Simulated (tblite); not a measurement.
## Run report: InH2SF3, geometry relaxation (part 1 of 2)

The run: geometry relaxation of InH2SF3, SMILES [F][In-]([F])([F])[SH2+]. Method and program: GFN1-xTB, R-SCC, GBSA solvent toluene (tblite 0.8.0).

The geometry comes from this level: PBE0-D4/def2-TZVP.

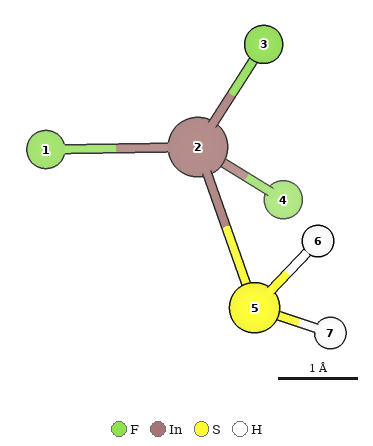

**Figure 1.** The structure as given in the input (ball-and-stick view, seen at a tilt; atoms are numbered from 1 in the order of the input). Sticks mark near contacts. Bond lengths as drawn: F–In 1.93 to 1.95 Å, H–S 1.35 Å and In–S 2.68 Å.

### Results in brief

| quantity | value |
| --- | --- |
| outcome | converged |
| total energy | −21.825316 hartree |
| largest force | 0.001 eV/Å |
| zero-point energy | 0.022265 hartree |
| dipole moment | 10.12 D |
| wavenumbers, lowest and highest | 48 and 2734 cm⁻¹ |
| hardware | 1 thread of Arm Neoverse V1, 24 GiB of memory available, shared host |
| wall time | 1.5 s |
| peak memory | 0.12 GiB |

### Input file (run.py)
```python
# GFN1-xTB harmonic vibrations with ASE
import json
import numpy as np
from ase import Atoms
from ase.units import Bohr
from tblite.ase import TBLite
from ase.units import kJ, mol as mol_
from ase.units import Debye
from ase.optimize import LBFGS
from ase.vibrations import Vibrations
from ase.thermochemistry import IdealGasThermo

molecule = Atoms(["F", "In", "F", "F", "S", "H", "H"], positions=Bohr * np.array([
    [2.424897, -3.212345, 3.095749],
    [0.178579, -1.982323, 0.491329],
    [-3.411901, -1.670518, 1.226054],
    [1.118718, -2.414314, -3.037735],
    [0.737182, 3.037546, 0.226767],
    [-1.798452, 3.268848, 0.219964],
    [0.866628, 2.844605, -2.308489],
]))
start = molecule.get_positions()

molecule.calc = TBLite(
    method="GFN1-xTB",
    charge=0,
    accuracy=0.1,
    solvation=("gbsa", "toluene"),
    verbosity=0,
)
opt = LBFGS(molecule, trajectory="opt.traj", logfile="-")
done = opt.run(fmax=0.005, steps=300)
print("converged:", done, "after", opt.nsteps, "steps")
print("Final positions (angstrom):")
for a in molecule:
    print(f"{a.symbol:<2} {a.x:12.6f} {a.y:12.6f} {a.z:12.6f}")
print(f"Potential energy: {molecule.get_potential_energy() / (kJ / mol_):.6f} kJ/mol")
print(f"Dipole: {np.linalg.norm(molecule.get_dipole_moment()) / Debye:.4f} D")
for a, q in zip(molecule, molecule.get_charges()):
    print(f"{a.symbol}{a.index + 1} {q:+.4f}")
vib = Vibrations(molecule, delta=0.005, nfree=2)
vib.run()
vib.summary()
nvib = 3 * len(molecule) - 6
keep = np.sort(np.argsort(np.abs(vib.get_energies()))[-nvib:])  # drop translations and rotations, keep imaginary modes
hnu = vib.get_energies()[keep]
thermo = IdealGasThermo(vib_energies=hnu, potentialenergy=molecule.get_potential_energy(), atoms=molecule, geometry="nonlinear",
                        symmetrynumber=1, spin=0.0, ignore_imag_modes=True)
G = thermo.get_gibbs_energy(temperature=273.15, pressure=101325.0)
H, S = thermo.get_enthalpy(273.15, verbose=False), thermo.get_entropy(273.15, 101325.0, verbose=False)
json.dump(dict(energy=molecule.get_potential_energy(), forces=molecule.get_forces().tolist(), dipole=molecule.get_dipole_moment().tolist(), charges=molecule.get_charges().tolist(),
               symbols=molecule.get_chemical_symbols(), start=start.tolist(), final=molecule.positions.tolist(), success=bool(done), hnu=[[e.real, e.imag] for e in hnu], G=G, H=H, S=S, zpe=thermo.get_ZPE_correction()), open("results.json", "w"))
```

Launched with:
```bash
python run.py
```

### Log
```
Step     Time          Energy          fmax
LBFGS:    0 17:46:14     -593.648062        1.455377
LBFGS:    1 17:46:14     -593.708873        0.990330
LBFGS:    2 17:46:14     -593.782464        0.966308
LBFGS:    3 17:46:14     -593.810319        0.755525
LBFGS:    4 17:46:14     -593.829584        0.387303
LBFGS:    5 17:46:14     -593.834367        0.318258
LBFGS:    6 17:46:14     -593.842675        0.311893
LBFGS:    7 17:46:14     -593.847636        0.269651
LBFGS:    8 17:46:14     -593.853605        0.288715
LBFGS:    9 17:46:14     -593.858993        0.219923
LBFGS:   10 17:46:14     -593.865338        0.202479
LBFGS:   11 17:46:14     -593.870043        0.183222
LBFGS:   12 17:46:14     -593.872396        0.151056
LBFGS:   13 17:46:14     -593.874058        0.117354
LBFGS:   14 17:46:14     -593.875585        0.130417
LBFGS:   15 17:46:14     -593.877841        0.176959
LBFGS:   16 17:46:14     -593.881569        0.264352
LBFGS:   17 17:46:14     -593.886181        0.286402
LBFGS:   18 17:46:14     -593.889945        0.186597
LBFGS:   19 17:46:14     -593.891578        0.113668
LBFGS:   20 17:46:14     -593.892241        0.086416
LBFGS:   21 17:46:14     -593.892851        0.062233
LBFGS:   22 17:46:14     -593.893394        0.069088
LBFGS:   23 17:46:14     -593.893778        0.057132
LBFGS:   24 17:46:14     -593.893963        0.041689
LBFGS:   25 17:46:14     -593.894069        0.040202
LBFGS:   26 17:46:14     -593.894223        0.059244
LBFGS:   27 17:46:14     -593.894553        0.078018
LBFGS:   28 17:46:14     -593.895195        0.120417
LBFGS:   29 17:46:14     -593.896057        0.128822
LBFGS:   30 17:46:14     -593.896599        0.082730
LBFGS:   31 17:46:14     -593.896807        0.027236
LBFGS:   32 17:46:14     -593.896843        0.012381
LBFGS:   33 17:46:14     -593.896851        0.012146
LBFGS:   34 17:46:14     -593.896879        0.012755
LBFGS:   35 17:46:14     -593.896924        0.019886
LBFGS:   36 17:46:14     -593.897004        0.023532
LBFGS:   37 17:46:14     -593.897072        0.016394
LBFGS:   38 17:46:14     -593.897098        0.005271
LBFGS:   39 17:46:14     -593.897102        0.001425
converged: True after 39 steps
Final positions (angstrom):
F      1.193348    -1.609966     1.534157
In     0.070724    -0.873880     0.205871
F     -1.743611    -1.202484     0.626394
F      0.522012    -1.564684    -1.495931
S      0.400593     1.614253     0.129235
H     -0.880959     1.896192     0.132517
H      0.499092     1.672568    -1.177944
Potential energy: -57302.359577 kJ/mol
Dipole: 10.1174 D
F1 -0.3848
In2 +0.6880
F3 -0.3883
F4 -0.3883
S5 -0.0250
H6 +0.2492
H7 +0.2492
---------------------
  #    meV     cm^-1
---------------------
  0    1.4i     11.4i
  1    0.0i      0.0i
  2    0.0i      0.0i
  3    0.0i      0.0i
  4    0.6       4.6
  5    2.2      17.5
  6    6.0      48.4
  7    8.7      70.0
  8    8.9      71.7
  9   12.5     100.5
 10   12.9     104.2
 11   13.3     107.6
 12   34.1     274.7
 13   51.5     415.0
 14   57.6     464.7
 15   57.8     466.3
 16   65.2     526.0
 17   66.6     537.5
 18  145.0    1169.7
 19  332.6    2683.0
 20  339.0    2734.0
---------------------
Zero-point energy: 0.607 eV
Enthalpy components at T = 273.15 K:
===============================
Enthalpy components at T = 273.15 K:
===============================
E_pot               -593.897 eV
E_ZPE                  0.606 eV
Cv_trans (0->T)        0.035 eV
Cv_rot (0->T)          0.035 eV
Cv_vib (0->T)          0.149 eV
-------------------------------
U                   -593.071 eV
===============================
(C_v -> C_p)           0.024 eV
-------------------------------
H                   -593.048 eV
===============================

Entropy components at T = 273.15 K and P = 101325.0 Pa:
=================================================
{"":15s}{"S":13s}     {"T*S:13s}
S_trans (1 bar)    0.0017980 eV/K        0.491 eV
S_rot              0.0012131 eV/K        0.331 eV
S_elec             0.0000000 eV/K        0.000 eV
S_vib              0.0011589 eV/K        0.317 eV
S (1 bar -> P)    -0.0000011 eV/K       -0.000 eV
-------------------------------------------------
S                  0.0041688 eV/K        1.139 eV
=================================================

Free energy components at T = 273.15 K and P = 101325.0 Pa:
=======================
    H       -593.048 eV
 -T*S         -1.139 eV
-----------------------
    G       -594.187 eV
=======================
```

### Trajectory as extended XYZ (Å, eV, eV/Å), 40 frames, from step=0 to step=39
```
7
Properties=species:S:1:pos:R:3:forces:R:3 step=0 energy=-593.64806
F     1.2832   -1.6999    1.6382   -0.2461   0.0395  -0.2714
In    0.0945   -1.0490    0.2600    0.0432   1.1196  -0.1396
F    -1.8055   -0.8840    0.6488    0.4049  -0.2054  -0.0722
F     0.5920   -1.2776   -1.6075   -0.1250  -0.1168   0.4245
S     0.3901    1.6074    0.1200   -0.8374  -0.9462  -0.7222
H    -0.9517    1.7298    0.1164    0.7868  -0.0100   0.0055
H     0.4586    1.5053   -1.2216   -0.0264   0.1193   0.7755
7
Properties=species:S:1:pos:R:3:forces:R:3 step=1 energy=-593.70887
F     1.2797   -1.6993    1.6343   -0.2598   0.0580  -0.2888
In    0.0951   -1.0330    0.2580    0.0705   0.9837  -0.0900
F    -1.7997   -0.8869    0.6478    0.3566  -0.1984  -0.0629
F     0.5902   -1.2793   -1.6014   -0.1129  -0.1200   0.3783
S     0.3781    1.5939    0.1097   -0.3141  -0.8212  -0.1925
H    -0.9405    1.7297    0.1165    0.3069   0.0208  -0.0397
H     0.4582    1.5070   -1.2105   -0.0473   0.0771   0.2956
7
Properties=species:S:1:pos:R:3:forces:R:3 step=2 energy=-593.78246
F     1.2675   -1.6967    1.6208   -0.2781   0.1025  -0.3139
In    0.0982   -0.9856    0.2534    0.1163   0.4930   0.0346
F    -1.7825   -0.8963    0.6447    0.2246  -0.1779  -0.0370
F     0.5848   -1.2849   -1.5832   -0.0787  -0.1267   0.2514
S     0.3592    1.5542    0.0964    0.5691  -0.4068   0.6666
H    -0.9222    1.7304    0.1150   -0.5140   0.0960  -0.0761
H     0.4562    1.5110   -1.1928   -0.0392   0.0199  -0.5255
7
Properties=species:S:1:pos:R:3:forces:R:3 step=3 energy=-593.81032
F     1.2588   -1.6942    1.6110   -0.2608   0.1093  -0.2958
In    0.1011   -0.9603    0.2521    0.1039   0.1694   0.0755
F    -1.7726   -0.9026    0.6430    0.1590  -0.1662  -0.0241
F     0.5815   -1.2890   -1.5725   -0.0607  -0.1284   0.1866
S     0.3592    1.5330    0.0999    0.5128  -0.0715   0.5503
H    -0.9217    1.7321    0.1134   -0.4323   0.0767  -0.0519
H     0.4549    1.5129   -1.1927   -0.0219   0.0107  -0.4406
7
Properties=species:S:1:pos:R:3:forces:R:3 step=4 energy=-593.82958
F     1.2459   -1.6898    1.5965   -0.1905   0.0794  -0.2146
In    0.1055   -0.9363    0.2525    0.0370  -0.1495   0.0614
F    -1.7607   -0.9115    0.6410    0.0913  -0.1533  -0.0102
F     0.5775   -1.2952   -1.5594   -0.0403  -0.1300   0.1169
S     0.3662    1.5150    0.1104    0.1263   0.3590   0.0716
H    -0.9268    1.7348    0.1115   -0.0261  -0.0001   0.0014
H     0.4536    1.5150   -1.1982    0.0022  -0.0055  -0.0265
7
Properties=species:S:1:pos:R:3:forces:R:3 step=5 energy=-593.83437
F     1.2420   -1.6882    1.5921   -0.1424   0.0459  -0.1577
In    0.1064   -0.9375    0.2537    0.0055  -0.0624   0.0152
F    -1.7586   -0.9145    0.6408    0.0805  -0.1513  -0.0075
F     0.5766   -1.2976   -1.5568   -0.0362  -0.1307   0.1045
S     0.3697    1.5197    0.1132    0.0020   0.3141  -0.0514
H    -0.9285    1.7351    0.1113    0.0836  -0.0134   0.0127
H     0.4536    1.5150   -1.2000    0.0069  -0.0020   0.0841
7
Properties=species:S:1:pos:R:3:forces:R:3 step=6 energy=-593.84267
F     1.2294   -1.6838    1.5780   -0.0053  -0.0464   0.0043
In    0.1087   -0.9352    0.2555   -0.0734   0.1198  -0.0950
F    -1.7506   -0.9256    0.6398    0.0265  -0.1434   0.0045
F     0.5734   -1.3067   -1.5470   -0.0192  -0.1353   0.0471
S     0.3758    1.5323    0.1174   -0.1404   0.2096  -0.1834
H    -0.9290    1.7356    0.1111    0.1919  -0.0155   0.0304
H     0.4535    1.5154   -1.2006    0.0199   0.0112   0.1921
7
Properties=species:S:1:pos:R:3:forces:R:3 step=7 energy=-593.84764
F     1.2200   -1.6813    1.5677    0.0760  -0.0999   0.1005
In    0.1092   -0.9295    0.2550   -0.0985   0.2113  -0.1356
F    -1.7438   -0.9362    0.6390   -0.0312  -0.1355   0.0154
F     0.5705   -1.3156   -1.5386   -0.0037  -0.1399  -0.0116
S     0.3782    1.5427    0.1182   -0.1232   0.1362  -0.1530
H    -0.9265    1.7359    0.1113    0.1534   0.0042   0.0329
H     0.4536    1.5160   -1.1983    0.0272   0.0237   0.1514
7
Properties=species:S:1:pos:R:3:forces:R:3 step=8 energy=-593.85361
F     1.2094   -1.6802    1.5564    0.1255  -0.1298   0.1587
In    0.1082   -0.9172    0.2519   -0.0700   0.2560  -0.1136
F    -1.7358   -0.9524    0.6383   -0.1114  -0.1234   0.0289
F     0.5669   -1.3298   -1.5282    0.0154  -0.1445  -0.0912
S     0.3799    1.5575    0.1174   -0.0165   0.0585  -0.0277
H    -0.9216    1.7367    0.1120    0.0232   0.0428   0.0278
H     0.4543    1.5174   -1.1936    0.0337   0.0403   0.0172
7
Properties=species:S:1:pos:R:3:forces:R:3 step=9 energy=-593.85899
F     1.2018   -1.6815    1.5487    0.1117  -0.1129   0.1409
In    0.1062   -0.9014    0.2472    0.0002   0.2171  -0.0353
F    -1.7307   -0.9698    0.6383   -0.1630  -0.1103   0.0355
F     0.5637   -1.3458   -1.5204    0.0256  -0.1413  -0.1416
S     0.3817    1.5726    0.1166    0.0844   0.0132   0.0857
H    -0.9170    1.7383    0.1132   -0.0967   0.0783   0.0213
H     0.4555    1.5195   -1.1894    0.0378   0.0558  -0.1064
7
Properties=species:S:1:pos:R:3:forces:R:3 step=10 energy=-593.86534
F     1.1937   -1.6851    1.5411    0.0596  -0.0612   0.0759
In    0.1040   -0.8776    0.2409    0.0820   0.0987   0.0669
F    -1.7274   -0.9950    0.6390   -0.1722  -0.0886   0.0310
F     0.5602   -1.3697   -1.5131    0.0240  -0.1193  -0.1510
S     0.3855    1.5939    0.1170    0.1329  -0.0197   0.1421
H    -0.9127    1.7421    0.1153   -0.1676   0.1124   0.0165
H     0.4580    1.5234   -1.1857    0.0414   0.0777  -0.1815
7
Properties=species:S:1:pos:R:3:forces:R:3 step=11 energy=-593.87004
F     1.1882   -1.6897    1.5364    0.0083  -0.0069   0.0112
In    0.1033   -0.8566    0.2366    0.1057  -0.0353   0.1129
F    -1.7282   -1.0184    0.6402   -0.1122  -0.0630   0.0134
F     0.5577   -1.3927   -1.5101    0.0077  -0.0799  -0.0953
S     0.3903    1.6138    0.1185    0.0788  -0.0442   0.0895
H    -0.9111    1.7473    0.1177   -0.1293   0.1289   0.0149
H     0.4612    1.5283   -1.1850    0.0411   0.1004  -0.1465
7
Properties=species:S:1:pos:R:3:forces:R:3 step=12 energy=-593.87240
F     1.1877   -1.6924    1.5365   -0.0113   0.0150  -0.0138
In    0.1043   -0.8497    0.2365    0.0724  -0.0973   0.0900
F    -1.7319   -1.0285    0.6411   -0.0372  -0.0471  -0.0033
F     0.5572   -1.4033   -1.5119   -0.0090  -0.0490  -0.0262
S     0.3927    1.6219    0.1197   -0.0030  -0.0572   0.0059
H    -0.9123    1.7518    0.1192   -0.0470   0.1250   0.0127
H     0.4634    1.5321   -1.1867    0.0351   0.1106  -0.0653
7
Properties=species:S:1:pos:R:3:forces:R:3 step=13 energy=-593.87406
F     1.1897   -1.6939    1.5389   -0.0104   0.0150  -0.0129
In    0.1062   -0.8510    0.2387    0.0162  -0.1106   0.0357
F    -1.7362   -1.0313    0.6417    0.0292  -0.0398  -0.0153
F     0.5575   -1.4067   -1.5156   -0.0219  -0.0293   0.0349
S     0.3930    1.6222    0.1199   -0.0631  -0.0554  -0.0574
H    -0.9143    1.7565    0.1201    0.0257   0.1106   0.0071
H     0.4652    1.5362   -1.1894    0.0244   0.1096   0.0078
7
Properties=species:S:1:pos:R:3:forces:R:3 step=14 energy=-593.87559
F     1.1916   -1.6948    1.5411    0.0031   0.0042   0.0033
In    0.1084   -0.8546    0.2414   -0.0452  -0.1035  -0.0276
F    -1.7394   -1.0338    0.6419    0.0798  -0.0361  -0.0228
F     0.5575   -1.4096   -1.5183   -0.0303  -0.0166   0.0814
S     0.3921    1.6199    0.1192   -0.0883  -0.0428  -0.0859
H    -0.9160    1.7629    0.1210    0.0704   0.0932  -0.0022
H     0.4672    1.5419   -1.1921    0.0105   0.1016   0.0537
7
Properties=species:S:1:pos:R:3:forces:R:3 step=15 energy=-593.87784
F     1.1924   -1.6962    1.5424    0.0269  -0.0123   0.0315
In    0.1107   -0.8584    0.2445   -0.1160  -0.0857  -0.1026
F    -1.7415   -1.0420    0.6416    0.1245  -0.0312  -0.0279
F     0.5561   -1.4177   -1.5190   -0.0358  -0.0040   0.1220
S     0.3902    1.6180    0.1175   -0.0865  -0.0255  -0.0869
H    -0.9171    1.7750    0.1223    0.0975   0.0712  -0.0189
H     0.4705    1.5531   -1.1950   -0.0106   0.0875   0.0827
7
Properties=species:S:1:pos:R:3:forces:R:3 step=16 energy=-593.88157
F     1.1914   -1.6987    1.5421    0.0584  -0.0305   0.0681
In    0.1126   -0.8619    0.2470   -0.1862  -0.0544  -0.1797
F    -1.7411   -1.0624    0.6405    0.1530  -0.0228  -0.0288
F     0.5519   -1.4368   -1.5152   -0.0359   0.0086   0.1466
S     0.3872    1.6183    0.1142   -0.0515  -0.0078  -0.0532
H    -0.9171    1.7983    0.1243    0.1052   0.0420  -0.0464
H     0.4764    1.5752   -1.1987   -0.0430   0.0649   0.0932
7
Properties=species:S:1:pos:R:3:forces:R:3 step=17 energy=-593.88618
F     1.1881   -1.7024    1.5398    0.0757  -0.0332   0.0868
In    0.1120   -0.8636    0.2468   -0.2020  -0.0192  -0.2021
F    -1.7361   -1.0946    0.6385    0.1318  -0.0134  -0.0210
F     0.5447   -1.4664   -1.5052   -0.0255   0.0127   0.1245
S     0.3839    1.6219    0.1099    0.0092  -0.0003   0.0097
H    -0.9150    1.8308    0.1262    0.0865   0.0139  -0.0753
H     0.4836    1.6064   -1.2018   -0.0757   0.0395   0.0774
7
Properties=species:S:1:pos:R:3:forces:R:3 step=18 energy=-593.88995
F     1.1844   -1.7057    1.5368    0.0586  -0.0091   0.0643
In    0.1080   -0.8633    0.2428   -0.1304   0.0063  -0.1333
F    -1.7279   -1.1258    0.6362    0.0536  -0.0110  -0.0048
F     0.5374   -1.4945   -1.4923   -0.0062  -0.0003   0.0504
S     0.3821    1.6270    0.1069    0.0638  -0.0062   0.0685
H    -0.9111    1.8595    0.1265    0.0494  -0.0009  -0.0876
H     0.4884    1.6346   -1.2027   -0.0888   0.0211   0.0424
```
